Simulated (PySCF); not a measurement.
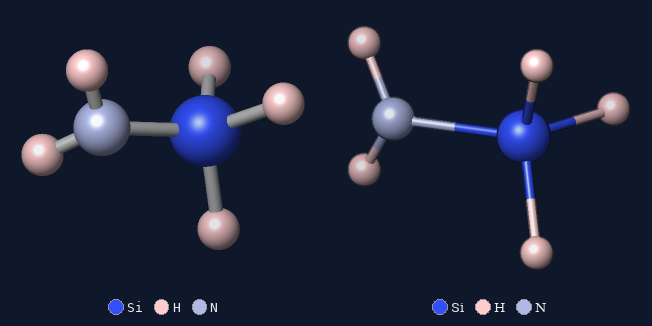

The same structure drawn twice, from different directions.

Computed geometry: PBE0-D4/def2-TZVP optimisation. No frequency run is at hand to confirm it as a minimum.

Describe the molecule.

It has 7 atoms: 5 hydrogen, 1 nitrogen and 1 silicon (H₅NSi). The point group is Cs. Coordination, clear cases only: 1 Si tetrahedral.

Run time: the PBE0-D4/def2-TZVP relaxation behind this (7 atoms in its input) needed 7.7 s of wall time on 4 threads of Arm Neoverse V2. The host was shared with other jobs, which can slow a run.
